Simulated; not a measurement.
```xyz
8
charge -1, multiplicity 1
O    -1.1506    1.5132    0.7788
C    -0.3128    1.4423   -0.1350
C     0.3947    0.3219   -0.6146
Al    0.2941   -1.4462   -0.0166
H    -0.0702    2.4027   -0.6697
H     1.0738    0.5613   -1.4369
H     1.2159   -2.5769   -0.7335
H    -0.6065   -2.0770    1.1610
```

Work out the structure from the coordinates.

It has 8 atoms: 2 carbon, 4 hydrogen, 1 aluminium and 1 oxygen (C₂H₄AlO⁻). The point group is Cs. All atoms lie on one plane. Coordination: 2 C trigonal planar; 1 Al trigonal planar.

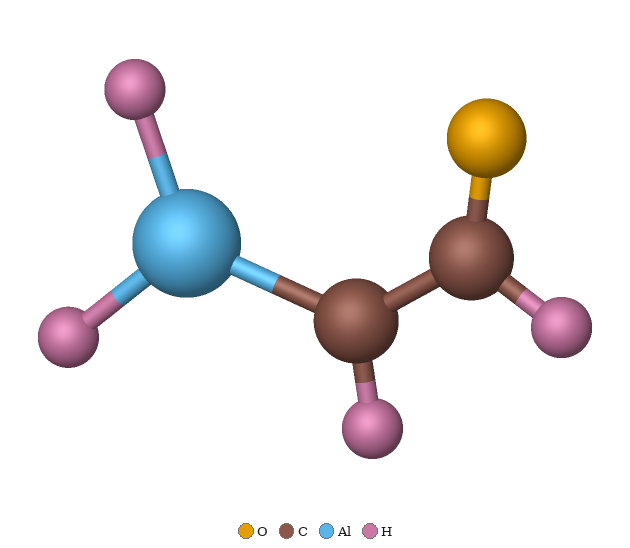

Simulated data, not a measurement (program: the program).

The wB97M-V/def2-TZVPPD run behind this (8 atoms in its input) took 11 s of wall time on 2 threads of Arm Neoverse V2. The host was shared, so the time is rough. The program was a development build.
